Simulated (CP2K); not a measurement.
**C3H4F2 (SMILES C/C(F)=C/F): PBE/DZVP-MOLOPT-SR-GTH (core potential)**

What is the energy change on altering one bond length of C3H4F2 at PBE/DZVP-MOLOPT-SR-GTH (core potential)? 

The results are computed with CP2K 2026.2.

3 further runs of the same task are left out: 1 that didn't finish, 2 set aside as unsound or not needed.

## Step 1: The structure to begin with

The species is C3H4F2 (9 atoms), meant as a singlet with charge 0. As SMILES, `C/C(F)=C/F`. The shape is that of a PBE0-D4/def2-TZVP optimisation.

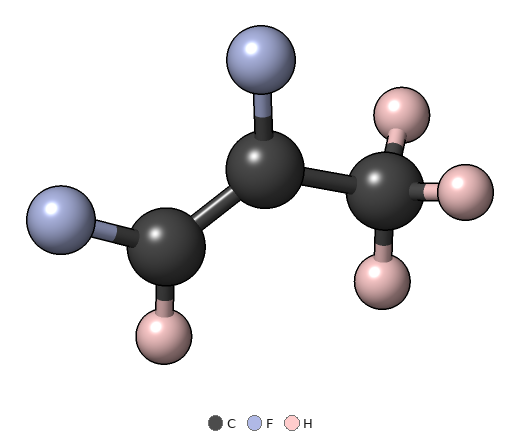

Viewed from a chosen angle; carbon dark grey, fluorine light blue, hydrogen pink.

## Step 2: The energy at PBE/DZVP-MOLOPT-SR-GTH (core potential)

Input file mol.inp:

```
&GLOBAL
   PROJECT mol
   RUN_TYPE ENERGY
   PRINT_LEVEL MEDIUM
&END GLOBAL

&FORCE_EVAL
   METHOD QUICKSTEP
   &DFT
      BASIS_SET_FILE_NAME BASIS_MOLOPT
      POTENTIAL_FILE_NAME GTH_POTENTIALS
      CHARGE 0
      MULTIPLICITY 1
      &QS
         METHOD GPW
         EPS_DEFAULT 1.0E-10
      &END QS
      ! plane-wave cutoff in Ry
      &MGRID
         CUTOFF 400
         REL_CUTOFF 50
         NGRIDS 4
      &END MGRID
      ! isolated system
      &POISSON
         PERIODIC NONE
         POISSON_SOLVER MULTIPOLE
      &END POISSON
      &SCF
         SCF_GUESS ATOMIC
         EPS_SCF 1.0E-06
         MAX_SCF 30
         &OT ON
            MINIMIZER DIIS
            PRECONDITIONER FULL_ALL
         &END OT
         &OUTER_SCF
            EPS_SCF 1.0E-06
            MAX_SCF 5
         &END OUTER_SCF
      &END SCF
      &XC
         &XC_FUNCTIONAL PBE
         &END XC_FUNCTIONAL
      &END XC
      ! extra output
      &PRINT
         &MOMENTS
            PERIODIC F
            REFERENCE COM
            MAX_MOMENT 1
         &END MOMENTS
         &MO_CUBES
            NLUMO 1
            NHOMO -1
            WRITE_CUBE F
         &END MO_CUBES
         &HIRSHFELD OFF
         &END HIRSHFELD
      &END PRINT
   &END DFT
   &SUBSYS
      &CELL
         ABC [angstrom] 10.3 9.5 9.8
         PERIODIC NONE
      &END CELL
      &COORD
         UNIT bohr
         C      1.4475302    -1.0176175     1.2827461
         C      0.2244995     0.5706973    -0.6614041
         F      1.8400263     1.8181055    -2.1582562
         C     -2.2391365     0.8322354    -1.0074130
         F     -3.1947710     2.3083005    -2.8122904
         H      2.6563880    -2.4407703     0.3981653
         H      2.6316326     0.1377610     2.5205167
         H      0.0315584    -1.9762756     2.4309437
         H     -3.6358331    -0.1235881     0.1373831
      &END COORD
      &TOPOLOGY
         &CENTER_COORDINATES
         &END CENTER_COORDINATES
      &END TOPOLOGY
      &KIND C
         BASIS_SET DZVP-MOLOPT-SR-GTH-q4
         POTENTIAL GTH-PBE-q4
      &END KIND
      &KIND F
         BASIS_SET DZVP-MOLOPT-SR-GTH-q7
         POTENTIAL GTH-PBE-q7
      &END KIND
      &KIND H
         BASIS_SET DZVP-MOLOPT-SR-GTH-q1
         POTENTIAL GTH-PBE-q1
      &END KIND
   &END SUBSYS
&END FORCE_EVAL
```

Command:

```console
$ OMP_NUM_THREADS=1 cp2k.psmp mol.inp > mol.out
```

What it wrote:

```text
CP2K| version string:                                       CP2K version 2026.2
[...]
 GLOBAL| Method name                                                        CP2K
[...]
 GLOBAL| Run type                                                         ENERGY
[...]
 DFT| Spin restricted Kohn-Sham (RKS) calculation                            RKS
 DFT| Multiplicity                                                             1
[...]
 DFT| Charge                                                                   0
[...]
 FUNCTIONAL| PBE:
 QS| Method:                                                                 GPW
[...]
 QS| Density cutoff [a.u.]:                                                200.0
[...]
 QS| Relative density cutoff [a.u.]:                                        25.0
[...]
                             - Atoms:                                          9
[...]
                             - Spherical basis functions:                     85
[...]
 Number of electrons:                                                         30
[...]
     1 OT DIIS     0.15E+00    6.0     0.17934025       -64.3035597067 -6.43E+01
[...]
     5 OT DIIS     0.15E+00    3.7     0.00000049       -67.8986725895 -1.43E-10
  *** SCF run converged in     5 steps ***
[...]
  Overlap energy of the core charge distribution:               0.00000242664449
  Self energy of the core charge distribution:               -174.27178506049890
  Core Hamiltonian energy:                                     50.88207729118672
  Hartree energy:                                              71.47862553288388
  Exchange-correlation energy:                                -15.98759277972746
  Total energy:                                               -67.89867258951126
[...]
                     Mulliken Population Analysis
 #  Atom  Element  Kind  Atomic population                           Net charge
       1     C        1          4.278464                             -0.278464
       2     C        1          3.832205                              0.167795
       3     F        2          7.148677                             -0.148677
       4     C        1          3.925242                              0.074758
       5     F        2          7.155360                             -0.155360
       6     H        3          0.906770                              0.093230
       7     H        3          0.906756                              0.093244
       8     H        3          0.910340                              0.089660
       9     H        3          0.936185                              0.063815
 # Total charge                             30.000000                 -0.000000
[...]
  Dipole moment [Debye]
    X=  0.5433934E-01 Y= -0.1628778E+01 Z=  0.1978269E+01  Total=      2.5630878
[...]
 HOMO - LUMO gap [eV] :    5.570406
 ENERGY| Total FORCE_EVAL ( QS ) energy [hartree]            -67.898672589511264
[...]
```

It took 2.7 min on 1 thread of Intel Xeon at 2.50GHz (Skylake/Cascade Lake), shared host; peak memory 0.79 GiB.

## Step 3: The distorted shape, same level

Input file run.inp:

```
&GLOBAL
    PROJECT run
    RUN_TYPE ENERGY
    PRINT_LEVEL MEDIUM
&END
&FORCE_EVAL
    METHOD QS
    &DFT
        BASIS_SET_FILE_NAME BASIS_MOLOPT
        POTENTIAL_FILE_NAME GTH_POTENTIALS
        &QS
            METHOD GPW
            EPS_DEFAULT 1.0E-10
        &END
        &MGRID
            CUTOFF 400
            REL_CUTOFF 50
            NGRIDS 4
        &END
        &POISSON
            PERIODIC NONE
            POISSON_SOLVER MULTIPOLE
        &END
        &SCF
            SCF_GUESS ATOMIC
            EPS_SCF 1.0E-06
            MAX_SCF 80
            ADDED_MOS 5
            &DIAGONALIZATION
                ALGORITHM STANDARD
            &END
            &MIXING
                METHOD BROYDEN_MIXING
                ALPHA 0.3
                NBUFFER 8
            &END
        &END
        &XC
            &XC_FUNCTIONAL PBE
            &END
        &END
        &PRINT
            &MOMENTS
                PERIODIC F
                REFERENCE COM
                MAX_MOMENT 1
            &END
            &MO ON
                ENERGIES T
                OCCUPATION_NUMBERS T
                NDIGITS 6
                &EACH
                    QS_SCF 0
                &END
                ADD_LAST NUMERIC
            &END
            &HIRSHFELD OFF
            &END
        &END
    &END
    &SUBSYS
        &CELL
            ABC 10.8 10.2 10.6
            PERIODIC NONE
        &END
        &COORD
            C      6.684020     4.260363     6.467504
            C      5.519080     5.773237     4.615696
            F      6.373980     6.433337     3.823596
            C      4.215380     5.911637     4.432596
            F      3.709680     6.692737     3.477496
            H      7.323720     3.507263     5.999404
            H      7.310620     4.871763     7.122504
            H      5.934720     3.753063     7.075104
            H      3.476280     5.405837     5.038396
        &END
        &KIND C
            BASIS_SET DZVP-MOLOPT-SR-GTH-q4
            POTENTIAL GTH-PBE-q4
        &END
        &KIND F
            BASIS_SET DZVP-MOLOPT-SR-GTH-q7
            POTENTIAL GTH-PBE-q7
        &END
        &KIND H
            BASIS_SET DZVP-MOLOPT-SR-GTH-q1
            POTENTIAL GTH-PBE-q1
        &END
    &END
&END
```

Command:

```console
$ OMP_NUM_THREADS=1 cp2k.psmp run.inp > run.out
```

What it wrote, cut to the lines that bear on the results:

```text
CP2K| version string:                                       CP2K version 2026.2
[...]
 GLOBAL| Method name                                                        CP2K
[...]
 GLOBAL| Run type                                                         ENERGY
[...]
 DFT| Spin restricted Kohn-Sham (RKS) calculation                            RKS
 DFT| Multiplicity                                                             1
[...]
 DFT| Charge                                                                   0
[...]
 FUNCTIONAL| PBE:
 QS| Method:                                                                 GPW
[...]
 QS| Density cutoff [a.u.]:                                                200.0
[...]
 QS| Relative density cutoff [a.u.]:                                        25.0
[...]
                             - Atoms:                                          9
[...]
                             - Spherical basis functions:                     85
[...]
 Number of electrons:                                                         30
[...]
     1 NoMix/Diag. 0.30E+00    8.1     0.93342319       -67.0656559215 -6.71E+01
[...]
    21 Broy./Diag. 0.30E+00   10.5     0.00000034       -67.7421068951 -1.02E-05
  *** SCF run converged in    21 steps ***
[...]
  Overlap energy of the core charge distribution:               0.00000239563002
  Self energy of the core charge distribution:               -174.27178506049890
  Core Hamiltonian energy:                                     50.34989838820226
  Hartree energy:                                              71.94894059704471
  Exchange-correlation energy:                                -15.76916321551068
  Total energy:                                               -67.74210689513259
[...]
                     Mulliken Population Analysis
 #  Atom  Element  Kind  Atomic population                           Net charge
       1     C        1          4.169073                             -0.169073
       2     C        1          3.896857                              0.103143
       3     F        2          7.121260                             -0.121260
       4     C        1          3.975757                              0.024243
[...]
  Dipole moment [Debye]
    X=  0.2902809E+00 Y= -0.1628696E+01 Z=  0.1981371E+01  Total=      2.5812299
 ENERGY| Total FORCE_EVAL ( QS ) energy [hartree]            -67.742106895132594
[...]
```

It took 3.5 min on 1 thread of Intel Xeon at 2.50GHz (Skylake/Cascade Lake), shared host; peak memory 1.6 GiB.

## Step 4: Results

Level: PBE/DZVP-MOLOPT-SR-GTH (core potential).

| quantity | value |
| --- | --- |
| first shape: total energy | -67.89867 Eh |
| first shape: dipole moment | 2.56 D |
| first shape: HOMO energy | -5.84 eV |
| first shape: LUMO energy | -0.26 eV |
| first shape: HOMO–LUMO gap | 5.57 eV |
| distorted shape: total energy | -67.74211 Eh |
| distorted shape: dipole moment | 2.58 D |
| distorted shape: HOMO energy | -6.04 eV |
| distorted shape: LUMO energy | -4.07 eV |
| distorted shape: HOMO–LUMO gap | 1.97 eV |
| energy change with the C1–C2 bond stretched from 1.478 to 2.660 Å | 4.260 eV |

One bond (distorted shape) is far stretched, which a spin-restricted single reference describes badly; a broken-symmetry solution may lie lower. With the C1–C2 bond stretched from 1.478 to 2.660 Å the energy rises by 4.26 eV (98 kcal/mol). The first shape isn't relaxed at this level, so the change isn't measured from a minimum. A restricted reference can't describe the breaking bond well at this length.
